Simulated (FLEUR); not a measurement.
## 3 ML Fe on W(110), 3 substrate layers: anisotropy by force theorems

One state of 3 ML Fe on W(110), 3 substrate layers is converged without symmetry. Force theorems then give its anisotropy.

Method: PBE; all-electron FLAPW film, Dirac cores, scalar-relativistic bands, in FLEUR MaX-R8.1.

### 1. The structure

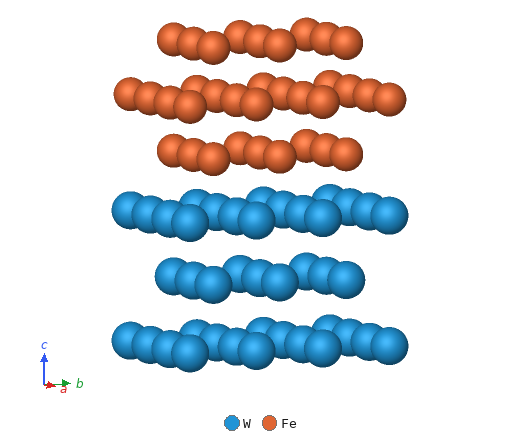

The starting structure, seen from the side, with the c axis up (tungsten blue, iron orange). 3×3×1 cells are drawn. Some periodic images of atoms are drawn too.

The cell holds 6 atoms: 3 W and 3 Fe. Its edges and angles: a = 2.741 Å, b = 2.741 Å, c = 24.371 Å, α = 90.0°, β = 90.0°, γ = 109.5°. Pseudomorphic film, hard-sphere layer spacings, unrelaxed. Vacuum lies along c.

As a file:

```xyz
6
Lattice="1.5823 -2.2378 0.0000 1.5823 2.2378 0.0000 0.0000 0.0000 24.3710" Properties=species:S:1:pos:R:3
W     0.0000    0.0000    7.0000
W     1.5823    0.0000    9.2378
W     0.0000    0.0000   11.4756
Fe    1.5823    0.0000   13.5517
Fe    0.0000    0.0000   15.4613
Fe    1.5823    0.0000   17.3710
```

### 2. Self-consistent state

The force theorems are single passes in this state's potential, so it has to be converged first.

No symmetry is used, so that later steps may turn the spins freely; k and −k are joined. FLEUR takes the sheet as a true film: the images along c are dropped, heights are typed in bohr, and the vacuum on both sides is semi-infinite. inpgen writes inp.xml from crystal.txt; cutoffs, mixing, functional, smearing and local orbitals are then set in the file. The k list scf (kpts.xml, not shown) is a Γ-centred 10×10×1 mesh; where the ranks do not divide the number of points, some are split in two of half the weight.

inp.xml reads:

```
<?xml version="1.0" encoding="UTF-8" standalone="no"?>
<fleurInput fleurInputVersion="0.39">
   <comment>
      FeW
   </comment>
   <calculationSetup>
      <cutoffs Kmax="3.68" Gmax="11.0" GmaxXC="11.0" numbands="0"/>
      <scfLoop itmax="150" minDistance="0.00002" maxIterBroyd="15" imix="Anderson" alpha="0.03" precondParam="0.0" spinf="2.0" sdNocoIR="T"/>
      <coreElectrons ctail="F" frcor="F" kcrel="0" coretail_lmax="0"/>
      <xcFunctional name="pbe" relativisticCorrections="F"/>
      <magnetism jspins="2" l_noco="F" l_ss="F">
         <qss>0.0 0.0 0.0</qss>
         <mtNocoParams l_mperp="F" l_mtNocoPot="F" l_relaxSQA="F" mag_mixing_scheme="0" mix_RelaxWeightOffD="1.0" l_constrained="F" mix_constr="1.0"/>
         <sourceFreeMag l_sourceFree="F" l_scaleMag="F" mag_scale="1.0"/>
      </magnetism>
      <soc l_soc="F" theta="0.0" phi="0.0" spav="F"/>
      <expertModes spex="0" secvar="F"/>
      <geometryOptimization l_f="F" forcealpha="1.0" forcemix="BFGS" epsdisp="0.00001" epsforce="0.00001"/>
      <ldaU l_linMix="F" mixParam="0.05" spinf="1.0"/>
   </calculationSetup>
   <cell>
      <bzIntegration valenceElectrons="90.0" mode="hist" fermiSmearingEnergy="0.00183747">
         <kPointListSelection listName="scf"/>
         <xi:include xmlns:xi="http://www.w3.org/2001/XInclude" href="kpts.xml"> </xi:include>
      </bzIntegration>
      <xi:include xmlns:xi="http://www.w3.org/2001/XInclude" href="sym.xml"> </xi:include>
      <filmLattice scale="1.0" dVac="25.32" dTilda="27.82">
         <bravaisMatrixFilm>
            <row-1>    2.9901986846301867    -4.2287799887506399</row-1>
            <row-2>    2.9901986846301867     4.2287799887506399</row-2>
         </bravaisMatrixFilm>
         <vacuumEnergyParameters vacuum="1" spinUp="-.25" spinDown="-.25"/>
         <vacuumEnergyParameters vacuum="2" spinUp="-.25" spinDown="-.25"/>
      </filmLattice>
   </cell>
   <atomSpecies>
      <species name="Tungsten (W)" element="W" atomicNumber="74">
         <mtSphere radius="2.46" gridPoints="813" logIncrement="0.016"/>
         <atomicCutoffs lmax="10" lnonsphr="8"/>
         <electronConfig flipSpins="F">
            <coreConfig>(1s1/2) (2s1/2) (2p1/2) (2p3/2) (3s1/2) (3p1/2) (3p3/2) (4s1/2) (3d3/2) (3d5/2) (4p1/2) (4p3/2) (4d3/2) (4d5/2) (4f5/2) (4f7/2)</coreConfig>
            <valenceConfig>(5s1/2) (5p1/2) (5p3/2) (6s1/2) (5d3/2) (5d5/2)</valenceConfig>
            <stateOccupation state="(5d3/2)" spinUp="0.800000" spinDown="0.800000"/>
            <stateOccupation state="(5d5/2)" spinUp="1.200000" spinDown="1.200000"/>
         </electronConfig>
         <energyParameters s="6" p="6" d="5" f="5"/>
         <lo type="SCLO" l="0" n="5" eDeriv="0"/>
         <lo type="SCLO" l="1" n="5" eDeriv="0"/>
      </species>
      <species name="Iron (Fe) 2.800" element="Fe" atomicNumber="26">
         <mtSphere radius="2.23" gridPoints="737" logIncrement="0.016"/>
         <atomicCutoffs lmax="8" lnonsphr="6"/>
         <electronConfig flipSpins="F">
            <coreConfig>(1s1/2) (2s1/2) (2p1/2) (2p3/2)</coreConfig>
            <valenceConfig>(3s1/2) (3p1/2) (3p3/2) (4s1/2) (3d3/2) (3d5/2)</valenceConfig>
            <stateOccupation state="(3d3/2)" spinUp="1.4" spinDown="1.0"/>
            <stateOccupation state="(3d5/2)" spinUp="3.0" spinDown="0.6"/>
         </electronConfig>
         <energyParameters s="4" p="4" d="3" f="4"/>
         <lo type="SCLO" l="0" n="3" eDeriv="0"/>
         <lo type="SCLO" l="1" n="3" eDeriv="0"/>
      </species>
   </atomSpecies>
   <atomGroups>
      <atomGroup species="Tungsten (W)">
         <filmPos label="                   1">.0000000000 .0000000000 -9.7991372975</filmPos>
         <force calculate="T" relaxXYZ="TTT"/>
         <nocoParams  alpha="0.0" beta="0.0"/>
      </atomGroup>
      <atomGroup species="Tungsten (W)">
         <filmPos label="                   2">1.000/2.000 1.000/2.000 -5.5702822075</filmPos>
         <force calculate="T" relaxXYZ="TTT"/>
         <nocoParams  alpha="0.0" beta="0.0"/>
      </atomGroup>
      <atomGroup species="Tungsten (W)">
         <filmPos label="                   3">.0000000000 .0000000000 -1.3414731719</filmPos>
         <force calculate="T" relaxXYZ="TTT"/>
         <nocoParams  alpha="0.0" beta="0.0"/>
      </atomGroup>
      <atomGroup species="Iron (Fe) 2.800">
         <filmPos label="                   4">1.000/2.000 1.000/2.000 2.5818568899</filmPos>
         <force calculate="T" relaxXYZ="TTT"/>
         <nocoParams  alpha="0.0" beta="0.0"/>
      </atomGroup>
      <atomGroup species="Iron (Fe) 2.800">
         <filmPos label="                   5">.0000000000 .0000000000 6.1904970937</filmPos>
         <force calculate="T" relaxXYZ="TTT"/>
         <nocoParams  alpha="0.0" beta="0.0"/>
      </atomGroup>
      <atomGroup species="Iron (Fe) 2.800">
         <filmPos label="                   6">1.000/2.000 1.000/2.000 9.7991372975</filmPos>
         <force calculate="T" relaxXYZ="TTT"/>
         <nocoParams  alpha="0.0" beta="0.0"/>
      </atomGroup>
   </atomGroups>
   <output dos="F" band="F" slice="F">
      <bandDOS minEnergy="-.5*Htr" maxEnergy="0.5*Htr" sigma="0.015" storeEVData="T"/>
      <plotting iplot="0" polar="F">
         <plot TwoD="T" vec1="  1.0  0.0  0.0" vec2="  0.0  1.0  0.0" vec3="  0.0  0.0  1.0" zero="  0.0  0.0 -0.5" file="plot"/>
      </plotting>
      <moessbauerParams electricFieldGradient="F" isomerShift="F" coreHyperfine="F" valenceHyperfine="F"/>
   </output>
</fleurInput>
```

crystal.txt reads:

```
FeW
&input film=T cartesian=F /
1.58234500000  -2.23777400000  0.00000000000
1.58234500000  2.23777400000  0.00000000000
0.00000000000  0.00000000000  1.00000000000
1.8897261246
1.0 1.0 1.0

6
74 0.00000000000  0.00000000000  -9.79913729751
74 0.50000000000  0.50000000000  -5.57028220749
74 0.00000000000  0.00000000000  -1.34147317189
26 0.50000000000  0.50000000000  2.58185688990 : 2.800
26 0.00000000000  0.00000000000  6.19049709371 : 2.800
26 0.50000000000  0.50000000000  9.79913729751 : 2.800

&kpt div1=10 div2=10 div3=1 gamma=T /
```

Command:

```sh
> OMP_NUM_THREADS=1 inpgen -f crystal.txt -nosym -noco > inpgen.log  # inp.xml is then edited as shown
> OMP_NUM_THREADS=1 mpirun -n 4 fleur_MPI > fleur.log
```

The log of the run:

```text
Welcome to FLEUR        (www.flapw.de)
      MaX-Release 8.1          (www.max-centre.eu)

 ========== k-point set info ==========
 Selected k-point list: scf
 k-point list type: mesh
 0 x 0 x 0
 Number of k points: 52

 ------------Calculation Setup---------------------------
 Number of MPI-tasks      :            4
 Number of PE/node        :            4
 Number of OMP-threads    :            1
 k-points in parallel     :            4
 pe's per k-point         :            1
 No of k-point loops      :           13
 Eigenvalue solver        :       lapack
 Number of basis functions:          653
 Approximate size of matrices (H+S) per k-point:         0.013 GB
 --------------------------------------------------------
 Iteration:     1   Distance:      42.43588508 me/bohr^3
 Iteration:     2   Distance:      78.58429789 me/bohr^3
 Iteration:     3   Distance:      43.47693247 me/bohr^3
 Iteration:     4   Distance:      38.27113111 me/bohr^3
 Iteration:     5   Distance:      34.29097291 me/bohr^3
 Iteration:     6   Distance:      14.22936909 me/bohr^3
 Iteration:     7   Distance:      11.06488283 me/bohr^3
 Iteration:     8   Distance:      18.47032846 me/bohr^3
 Iteration:     9   Distance:      17.19497722 me/bohr^3
 Iteration:    10   Distance:      13.65835511 me/bohr^3
[... 55 iterations left out ...]
 Iteration:    66   Distance:       0.00021827 me/bohr^3
 Iteration:    67   Distance:       0.00015390 me/bohr^3
 Iteration:    68   Distance:       0.00016867 me/bohr^3
 Iteration:    69   Distance:       0.00004080 me/bohr^3
 Iteration:    70   Distance:       0.00006873 me/bohr^3
 Iteration:    71   Distance:       0.00002811 me/bohr^3
 Iteration:    72   Distance:       0.00007758 me/bohr^3
 Iteration:    73   Distance:       0.00003543 me/bohr^3
 Iteration:    74   Distance:       0.00004996 me/bohr^3
 Iteration:    75   Distance:       0.00001425 me/bohr^3

 ********************************************************************
 Run finished successfully
 Stop message:
   all done
 ********************************************************************

--- out.xml (last complete iteration) ---
<iteration numberForCurrentRun="   75" overallNumber="   75">
         [... left out ...]
         <bandgap value="0.0014574158" units="eV"/>
         <sumValenceSingleParticleEnergies value="-113.7651533929" units="Htr"/>
         <FermiEnergy value="-0.1563751523" units="Htr"/>
         <valenceDensity>
            <mtCharges spin="1">
               <mtCharge atomType="1" total="5.9093025" s="1.1973379" p="3.0964517" d="1.5935155" f="0.0180771"/>
               <mtCharge atomType="2" total="5.9706422" s="1.1948447" p="3.1345491" d="1.6107301" f="0.0252594"/>
               <mtCharge atomType="3" total="5.8909944" s="1.1934795" p="3.1184841" d="1.5495423" f="0.0239926"/>
               <mtCharge atomType="4" total="8.4975993" s="1.1656381" p="3.1339969" d="4.1884393" f="0.0076125"/>
               <mtCharge atomType="5" total="8.6288942" s="1.1583734" p="3.1115871" d="4.3495816" f="0.0072462"/>
               <mtCharge atomType="6" total="8.6846625" s="1.1598101" p="3.0820689" d="4.4369093" f="0.0045542"/>
            </mtCharges>
            <mtCharges spin="2">
               <mtCharge atomType="1" total="5.8798025" s="1.1964466" p="3.0886677" d="1.5732164" f="0.0176071"/>
               <mtCharge atomType="2" total="5.9698695" s="1.1953795" p="3.1346378" d="1.6092737" f="0.0252693"/>
               <mtCharge atomType="3" total="6.0001390" s="1.1980560" p="3.1327511" d="1.6410515" f="0.0234756"/>
               <mtCharge atomType="4" total="6.1004661" s="1.1593374" p="3.1510268" d="1.7821634" f="0.0065135"/>
               <mtCharge atomType="5" total="5.9201589" s="1.1602401" p="3.1422544" d="1.6112095" f="0.0052736"/>
               <mtCharge atomType="6" total="5.7633259" s="1.1531426" p="3.0867213" d="1.5194817" f="0.0032886"/>
            </mtCharges>
            <spinDependentCharge spin="1" total="48.9347091" interstitial="5.2081171" mtSpheres="43.5820951" vacuum1="0.0545742" vacuum2="0.0899227"/>
            <spinDependentCharge spin="2" total="41.0652911" interstitial="5.3066383" mtSpheres="35.6337620" vacuum1="0.0383603" vacuum2="0.0865305"/>
            <totalCharge value="90.0000001974"/>
         </valenceDensity>
         [... left out ...]
         <allElectronCharges>
            <spinDependentCharge spin="1" total="153.9347091" interstitial="5.2203405" mtSpheres="148.5698717" vacuum1="0.0545742" vacuum2="0.0899227"/>
            <spinDependentCharge spin="2" total="146.0652911" interstitial="5.3188923" mtSpheres="140.6215080" vacuum1="0.0383603" vacuum2="0.0865305"/>
            <totalCharge value="300.0000002345"/>
         </allElectronCharges>
         <magneticMomentsInMTSpheres units="muBohr">
            <globalMagMoment atomType="1" vec="0.00000   0.00000   0.02949"/>
            <localMagMoment atomType="1" vec="0.00000   0.00000   0.02949"/>
            <globalMagMoment atomType="2" vec="0.00000   0.00000   0.00077"/>
            <localMagMoment atomType="2" vec="0.00000   0.00000   0.00077"/>
            <globalMagMoment atomType="3" vec="0.00000   0.00000  -0.10910"/>
            <localMagMoment atomType="3" vec="0.00000   0.00000  -0.10910"/>
            <globalMagMoment atomType="4" vec="0.00000   0.00000   2.39713"/>
            <localMagMoment atomType="4" vec="0.00000   0.00000   2.39713"/>
            <globalMagMoment atomType="5" vec="0.00000   0.00000   2.70874"/>
            <localMagMoment atomType="5" vec="0.00000   0.00000   2.70874"/>
            <globalMagMoment atomType="6" vec="0.00000   0.00000   2.92134"/>
            <localMagMoment atomType="6" vec="0.00000   0.00000   2.92134"/>
         </magneticMomentsInMTSpheres>
         <moessbauerParams unitsHFF="kG" unitsIS="e/bohr^3" unitsEFG="Htr/bohr^2">
         </moessbauerParams>
         <totalEnergy value="   -52316.7255932791" units="Htr">
            <sumOfEigenvalues value="   -32062.0043182967">
               <coreElectrons value="-31948.2391649038"/>
               <valenceElectrons value="-113.7651533929"/>
            </sumOfEigenvalues>
            <densityCoulombPotentialIntegral value="-89086.8195314249"/>
            <densityEffectivePotentialIntegral value="-90581.6978634589"/>
            <chargeDenXCDenIntegral value="-1143.8863492088"/>
            <FockExchangeEnergyValence value="0.0000000000"/>
            <FockExchangeEnergyCore value="0.0000000000"/>
            <atomTypeDependentContributions atomType="1">
               <electronNucleiInteractionDifferentMTs value="20168.7430072397"/>
               <MadelungTerm value="-23.7776273933"/>
            </atomTypeDependentContributions>
            <atomTypeDependentContributions atomType="2">
               <electronNucleiInteractionDifferentMTs value="20171.5465751460"/>
               <MadelungTerm value="-20.8956307343"/>
            </atomTypeDependentContributions>
            <atomTypeDependentContributions atomType="3">
               <electronNucleiInteractionDifferentMTs value="20170.5982736112"/>
               <MadelungTerm value="-21.9435239173"/>
            </atomTypeDependentContributions>
            <atomTypeDependentContributions atomType="4">
               <electronNucleiInteractionDifferentMTs value="1518.1734913301"/>
               <MadelungTerm value="-5.6801511580"/>
            </atomTypeDependentContributions>
            <atomTypeDependentContributions atomType="5">
               <electronNucleiInteractionDifferentMTs value="1517.9101692697"/>
               <MadelungTerm value="-6.0063681676"/>
            </atomTypeDependentContributions>
            <atomTypeDependentContributions atomType="6">
               <electronNucleiInteractionDifferentMTs value="1517.3584103137"/>
               <MadelungTerm value="-6.4897952391"/>
            </atomTypeDependentContributions>
            <tkbTimesEntropy value="0.0016629980"/>
            <freeEnergy value="-52316.7272562770"/>
            <extrapolationTo0K value="-52316.7264247780"/>
         </totalEnergy>
         <densityConvergence units="me/bohr^3">
            <chargeDensity spin="1" distance="0.0000072277"/>
            <chargeDensity spin="2" distance="0.0000115979"/>
            <overallChargeDensity distance="0.0000130581"/>
            <spinDensity distance="0.0000142475"/>
         </densityConvergence>
      </iteration>
```

Elapsed: 18 min, on 4 MPI ranks of Arm Neoverse V2, shared host; peak memory 1.6 GiB.

Spin moment in the muffin-tin sphere by atom:

| atom | spin moment in the muffin-tin sphere (μB) |
| --- | --- |
| W1 | 0.03 |
| W2 | 0.00 |
| W3 | -0.11 |
| Fe4 | 2.40 |
| Fe5 | 2.71 |
| Fe6 | 2.92 |

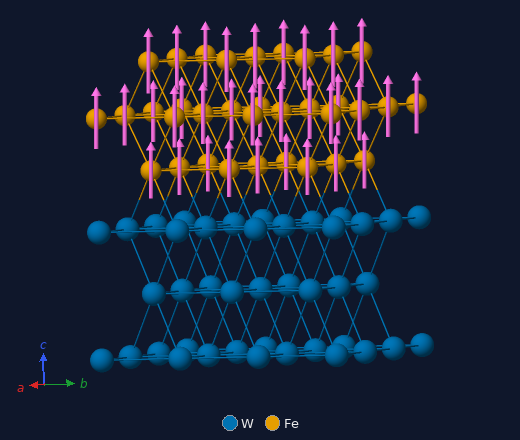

Spin moment in the muffin-tin sphere as arrows, the longest 2.92 μB. Up and down stand for the sign. Arrows give size and sign along the axis of quantisation, drawn up and down the page. 3×3×1 cells are drawn. Some periodic images of atoms are drawn too.

Numbers from this step:

```
free energy                                                       : -1423610.6725 eV
program's band gap on this mesh (in a metal only a level spacing) : 0.001457 eV
magnetization                                                     : 7.869 μB
final state                                                       : ferromagnetic, with opposed induced moments
```

After 75 cycles the largest moment stands at 2.92 μB.

### 3. Anisotropy by the force theorem, rung 1

Anisotropy is a small difference, so it is taken from sums over occupied states at a frozen potential, where most errors cancel.

One pass with spin–orbit coupling for each direction, from the saved density. The k list mae (kpts.xml, not shown) is a Γ-centred 16×16×1 mesh.

inp.xml, as its differences from that of step 2:

```diff
@@ -6,4 +6,4 @@
    <calculationSetup>
-      <cutoffs Kmax="3.68" Gmax="11.0" GmaxXC="11.0" numbands="0"/>
-      <scfLoop itmax="150" minDistance="0.00002" maxIterBroyd="15" imix="Anderson" alpha="0.03" precondParam="0.0" spinf="2.0" sdNocoIR="T"/>
+      <cutoffs Kmax="3.68" Gmax="11.0" GmaxXC="11.0" numbands="186"/>
+      <scfLoop itmax="1" minDistance="0.00002" maxIterBroyd="15" imix="Anderson" alpha="0.03" precondParam="0.0" spinf="2.0" sdNocoIR="T"/>
       <coreElectrons ctail="F" frcor="F" kcrel="0" coretail_lmax="0"/>
@@ -15,3 +15,3 @@
       </magnetism>
-      <soc l_soc="F" theta="0.0" phi="0.0" spav="F"/>
+      <soc l_soc="T" theta="0.0" phi="0.0" spav="F"/>
       <expertModes spex="0" secvar="F"/>
@@ -22,3 +22,3 @@
       <bzIntegration valenceElectrons="90.0" mode="hist" fermiSmearingEnergy="0.00183747">
-         <kPointListSelection listName="scf"/>
+         <kPointListSelection listName="mae"/>
          <xi:include xmlns:xi="http://www.w3.org/2001/XInclude" href="kpts.xml"> </xi:include>
@@ -102,2 +102,5 @@
    </output>
+   <forceTheorem>
+      <MAE theta="0.0 1.5707963 1.5707963" phi="0.0 0.0 1.5707963"/>
+   </forceTheorem>
 </fleurInput>
```

Command:

```sh
> OMP_NUM_THREADS=1 mpirun -n 4 fleur_MPI -warn_only > fleur.log
```

The log of the run:

```text
[banner, memory and clock lines left out]
Welcome to FLEUR        (www.flapw.de)
      MaX-Release 8.1          (www.max-centre.eu)

 ========== k-point set info ==========
 Selected k-point list: mae
 k-point list type: mesh
 0 x 0 x 0
 Number of k points: 256

 [... set-up left out ...]
 ********************************************************************
 Run finished successfully
 Stop message:
   Forcetheorem MAE
 ********************************************************************

--- out.xml (force theorem) ---
<Forcetheorem_MAE Angles="3" units="Htr">
            <Angle theta="0.0000000" phi="0.0000000" ev-sum="-113.854064504"/>
            <Angle theta="1.5707963" phi="0.0000000" ev-sum="-113.854100738"/>
            <Angle theta="1.5707963" phi="1.5707963" ev-sum="-113.854132831"/>
         </Forcetheorem_MAE>
```

It took 5 min on 4 MPI ranks; peak memory 2.6 GiB; 20 min of CPU time.

Anisotropy energies, by row:

| axis | x | y | z | band energy less the first axis' (meV a cell) |
| --- | --- | --- | --- | --- |
| z | 0 | 0 | 1 | 0 |
| x | 1 | 0 | 0 | -0.986 |
| y | 0 | 1 | 0 | -1.859 |

Shape anisotropy is not in these numbers.

### 4. Energy against the direction of the moments, rung 2

A second rung shows how far the first can be trusted.

The k list mae (kpts.xml, not shown) is a Γ-centred 25×25×1 mesh.

inp.xml is that of step 3.

The log of the run:

```text
[banner, memory and clock lines left out]
Welcome to FLEUR        (www.flapw.de)
      MaX-Release 8.1          (www.max-centre.eu)

 ========== k-point set info ==========
 Selected k-point list: mae
 k-point list type: mesh
 0 x 0 x 0
 Number of k points: 628

 [... set-up left out ...]
 ********************************************************************
 Run finished successfully
 Stop message:
   Forcetheorem MAE
 ********************************************************************

--- out.xml (force theorem) ---
<Forcetheorem_MAE Angles="3" units="Htr">
            <Angle theta="0.0000000" phi="0.0000000" ev-sum="-113.854216264"/>
            <Angle theta="1.5707963" phi="0.0000000" ev-sum="-113.854230610"/>
            <Angle theta="1.5707963" phi="1.5707963" ev-sum="-113.854251545"/>
         </Forcetheorem_MAE>
```

Run time: 12 min. Hardware: 4 MPI ranks; peak memory 5.4 GiB.

Anisotropy energies, by row:

| axis | x | y | z | band energy less the first axis' (meV a cell) |
| --- | --- | --- | --- | --- |
| z | 0 | 0 | 1 | 0 |
| x | 1 | 0 | 0 | -0.3904 |
| y | 0 | 1 | 0 | -0.96 |

(Part 1 of 2 ends here.)

[Logs and program files are shortened in this print: banners, set-up blocks, solver, clock and traceback lines can be left out without a mark of their own.]

[Logs are printed without paths, hosts, clocks, repeated set-up lines and the standing remarks that a program may print on its own settings, such as how far it seeks lower states.]

[Hosts, paths, dates, database ids (printed as entryN), source tags and the programs' standing remarks are cut or masked in the printed files.]

[Where a cell is said to come from a database of computed structures, the database is the Materials Project.]
